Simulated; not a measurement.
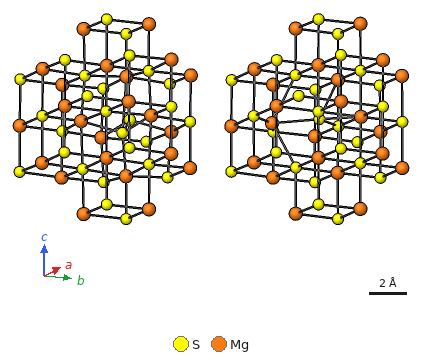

Two geometries of a defect cell of composition S₃₃Mg₃₂ (cell charge −2), drawn at one scale. One is the start of a relaxation, the other its converged end. Style: ball-and-stick. Shown: the atoms within 5.8 Å of the atom that moves most (axes of the cell of the calculation (origin shifted)), from a free direction.

The calculation used DFT, PBEsol, PAW, plane waves. (plane-wave cutoff 420 eV; k-point mesh 1 × 1 × 1; mesh shifted by (0.25, 0.25, 0.25); collinear spin; atoms relaxed in a fixed cell; force threshold 0.03 eV/Å; at most 80 steps)

Which of the two is the end point?

The left one is the relaxed one. The atoms of the start lie slightly off their symmetric places, so part of the fall in energy undoes that. An S atom moves most: 1.24 Å along [−1 3 −2]. Largest moves by element: S 1.24 Å, Mg 1.21 Å. The cell doesn't change. Near-neighbour distances that change, for instance: Mg–Mg 2.313 → 3.549 Å, S–S 1.942 → 3.029 Å, Mg–S 3.693 → 2.690 Å, Mg–S 2.589 → 3.513 Å. New bonds form, among them: Mg–S (3.23 → 2.37 Å), Mg–S (3.69 → 2.69 Å). Bonds break, among them: Mg–S (2.61 → 3.46 Å), S–S (1.94 → 3.03 Å). Among the angles between lasting bonds that change: Mg–S–Mg 178.5° → 114.5°, S–Mg–S 150.2° → 94.8°, S–Mg–S 105.6° → 160.3°. Over 17 geometry steps the energy falls by 8.351 eV per cell of the calculation. Largest force component: 8.2 eV/Å at the start, 0.01 eV/Å at the end. The program noted that the starting moments weren't kept. The run took 15 s on 1 × NVIDIA GB200 with 8 threads of Arm Neoverse-V2, peak memory 1.9 GiB.

Limits of the set-up: the cell is charged, on a uniform background, and energies carry no finite-size correction.
